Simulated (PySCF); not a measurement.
# H2Mg (MgH2) at PBE/ccECP-cc-pVDZ (core potential)

Aim: the vertical ionisation energy of H2Mg (MgH2) at PBE/ccECP-cc-pVDZ (core potential), from 2 runs. The job is set up through a Python script.

The results are computed with PySCF 2.14.0.

## Step 1: The system as given

The species is H2Mg (3 atoms), typed as a singlet with charge 0. SMILES: `[H][Mg][H]`. Geometry: a GFN2-xTB relaxation, a rough one for these elements and not checked as a minimum.

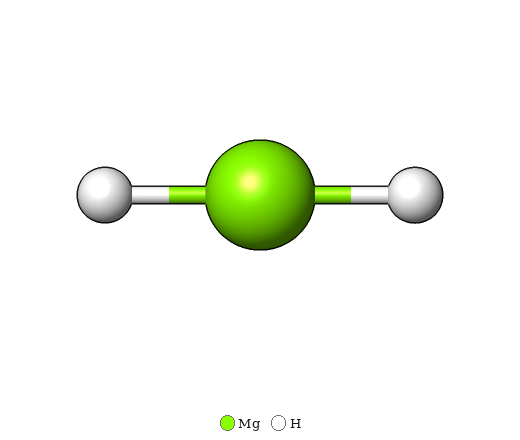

Viewed from a chosen angle; magnesium green, hydrogen white.

## Step 2: The energy at PBE/ccECP-cc-pVDZ (core potential)

Input file start.xyz:

```xyz
3

Mg     0.000850     0.000480     0.000960
H     -0.017730    -0.021700     1.630720
H      0.016880     0.021220    -1.631680
```

Input file run.py:

```python
from pyscf import gto, dft

molecule = gto.M(
    atom='start.xyz',
    max_memory=1860,
    verbose=3,
    charge=0,
    ecp={'Mg': 'ccecp', 'H': 'ccecp'},
    basis='ccecp-cc-pvdz',
)

calc0 = dft.RKS(molecule)
calc0.xc = 'pbe'
calc0.conv_tol = 1e-10
calc0.grids.level = 5
calc0.kernel()
if not calc0.converged:
    calc0 = calc0.newton().run(calc0.mo_coeff, calc0.mo_occ)

etot = calc0.e_tot
print(f'total energy: {etot:.8f} hartree')
```

On the command line:

```console
$ OMP_NUM_THREADS=1 python run.py
```

Log:

```text
converged SCF energy = -1.9762770893213
total energy: -1.97627709 hartree
```

It took 1.6 s on 1 thread of Arm Neoverse V1, shared host; peak memory 0.17 GiB.

## Step 3: The doublet cation

Input file input.py:

```python
from pyscf import gto, dft

mol = gto.Mole()
mol.atom = [
    ('Mg', (0.000850, 0.000480, 0.000960)),
    ('H', (-0.017730, -0.021700, 1.630720)),
    ('H', (0.016880, 0.021220, -1.631680)),
]
mol.verbose = 4
mol.charge = 1
mol.max_memory = 1860
mol.basis = 'ccecp-cc-pvdz'
mol.ecp = {'Mg': 'ccecp', 'H': 'ccecp'}
mol.spin = 1
mol.build()

ks = dft.UKS(mol)
ks.xc = 'pbe'
ks.conv_tol = 1e-10
ks.grids.level = 5
ks.kernel()
if not ks.converged:
    ks = ks.newton().run(ks.mo_coeff, ks.mo_occ)

e_final = ks.e_tot
print(f'total energy: {e_final:.8f} hartree')
```

On the command line:

```console
$ OMP_NUM_THREADS=1 python input.py
```

Log:

```text
PySCF version 2.14.0

[INPUT] num. atoms = 3
[INPUT] num. electrons = 3
[INPUT] charge = 1
[INPUT] spin (= nelec alpha-beta = 2S) = 1
[INPUT] symmetry False subgroup None
[INPUT] Mole.unit = angstrom
[INPUT] Symbol           X                Y                Z      unit          X                Y                Z       unit  Magmom
[INPUT]  1 Mg     0.000850000000   0.000480000000   0.000960000000 AA    0.001606267206   0.000907068540   0.001814137080 Bohr   0.0
[INPUT]  2 H     -0.017730000000  -0.021700000000   1.630720000000 AA   -0.033504844189  -0.041007056903   3.081614185851 Bohr   0.0
[INPUT]  3 H      0.016880000000   0.021220000000  -1.631680000000 AA    0.031898576983   0.040099988363  -3.083428322930 Bohr   0.0

[... 77 lines left out ...]
converged SCF energy = -1.6264198021369  <S^2> = 0.76422644  2S+1 = 2.0141762
total energy: -1.62641980 hartree
```

It took 2.3 s on 1 thread of Arm Neoverse V1, shared host; peak memory 0.19 GiB.

## Step 4: Outcome

Level: PBE/ccECP-cc-pVDZ (core potential).

| quantity | value |
| --- | --- |
| singlet H2Mg: total energy | -1.97628 Eh |
| singlet H2Mg: dipole moment | 0.01 D |
| singlet H2Mg: HOMO energy | -6.05 eV |
| singlet H2Mg: LUMO energy | -1.15 eV |
| singlet H2Mg: HOMO–LUMO gap | 4.90 eV |
| doublet cation: total energy | -1.62642 Eh |
| doublet cation: HOMO energy (highest over α and β) | -14.37 eV |
| doublet cation: LUMO energy (lowest over α and β) | -12.98 eV |
| doublet cation: ⟨S²⟩ | 0.764 |
| vertical ionisation energy (to the doublet cation) | 9.520 eV |

What this shows: The vertical ionisation energy comes to 9.52 eV (919 kJ/mol). The negative HOMO energy of the first species, 6.05 eV, lies 3.47 eV below that difference. Mulliken charges (singlet H2Mg) run from -0.09 on H3 to +0.18 on Mg1. Mulliken charges (doublet cation) run from +0.14 on H2 to +0.73 on Mg1; they depend strongly on the basis.
